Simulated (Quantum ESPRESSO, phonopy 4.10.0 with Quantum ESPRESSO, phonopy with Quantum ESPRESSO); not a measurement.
## WS2: vibrational entropy S against temperature, fitted and tested on a withheld row

System: WS2, 1 W and 2 S in the cell. Cell as run: a = 3.146, b = 3.146, c = 18.140 Å, angles 90.0, 90.0, 120.0°, 3 atoms.

Method: DFT PBEsol, plane waves, GBRV ultrasoft pseudopotentials (phonopy 4.10.0 with Quantum ESPRESSO 7.5). Settings shared by all rows: X PBEsol, P GBRV ultrasoft, cutoff 40 Ry, smearing width 0.002 Ry, 3×3×1 k-mesh, own relaxed cell on, 3×3×1 supercell, displacement 0.02 Å, n displaced cells 3. Values taken over the cell's volume include its vacuum. These are harmonic frequencies at zero temperature: anharmonic shifts and linewidths and thermal expansion are left out. Spin-orbit coupling is left out, which can matter for the heavy elements here. The sheet is repeated along c with vacuum between and no cut of the Coulomb interaction; the bending branch near Γ is rough.

Harmonic thermodynamic functions per atom, summed by phonopy over a mesh off the zone centre; melting is ignored.

Results; the value marked ? is withheld:

| temperature (K) | vibrational entropy S (J/mol-atom/K) |
| --- | --- |
| 0 | 0.00 |
| 50 | 1.82 |
| 100 | 5.84 |
| 200 | 15.06 |
| 300 | 22.95 |
| 400 | 29.26 |
| 500 | ? |
| 600 | 38.73 |
| 700 | 42.43 |
| 800 | 45.67 |
| 900 | 48.54 |
| 1000 | 51.12 |

**Question.** Choose a law, fit it, and give the withheld vibrational entropy S (temperature = 500 K).

**Law.** At high temperature the harmonic entropy is S = 3R [ln(T/θ₀) + 1] + b/T², with kθ₀ the geometric mean of ħω, so S − 3R ln T is a straight line in 1/T² (3R = 24.943 J/(mol K), T in K). Only rows from 300 K up are used. In symbols, S − 3R ln T = c0 + c1 (10⁴/T²), with vibrational entropy S in J/mol-atom/K.

**Fit.** Least squares on 7 rows: the means are 0.0371096 for 10⁴/T² and -120.672 for S − 3R ln T; the sums about the means are Sxx = 0.00829651 and Sxy = 0.152588. So c1 = Sxy/Sxx = 18.3919 and c0 = -120.672 − c1 × 0.0371096 = -121.354.

```
temperature (K)    10⁴/T²  S − 3R ln T  computed     fit  computed − fit
            300   0.11111    -119.3217     22.95  22.961          -0.011
            400    0.0625    -120.1875     29.26  29.243           0.017
            600  0.027778    -120.8312     38.73  38.718           0.012
            700  0.020408    -120.9762     42.43  42.428           0.002
            800  0.015625    -121.0669     45.67  45.670           0.000
            900  0.012346    -121.1349     48.54  48.548          -0.008
           1000      0.01    -121.1829     51.12  51.133          -0.013
```

The intercept is 3R (1 − ln θ₀), so θ₀ = exp(1 − c0/3R) = 353 K, or 245 cm⁻¹.

**Prediction.** At temperature = 500 K, 10⁴/T² = 0.04, the fit gives S − 3R ln T = -120.6183, so the law predicts 34.395 J/mol-atom/K. The computed value is 34.41 J/mol-atom/K, 0.015 above the prediction (under 0.1 % of it). The row lies between fitted rows, so this is an interpolation.

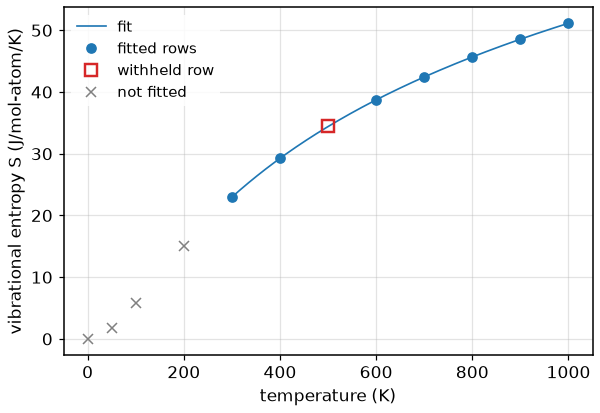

The rows, the fitted law and the withheld row.

Cost of the run (Quantum ESPRESSO, forces on displaced supercells, PBEsol, WS2, 3 atoms in the unit cell, k-mesh 3×3×1, supercell 3×3×1): 16 min of wall time on 8 threads of Arm Neoverse V2, shared host.

[Host names and launcher messages were left out of these logs when they were recorded.]

[Logs are printed without paths, hosts, clocks, repeated set-up lines and the standing remarks that a program may print on its own settings, such as how far it seeks lower states.]

[Hosts, paths, dates, database ids (printed as entryN), source tags and the programs' standing remarks are cut or masked in the printed files.]
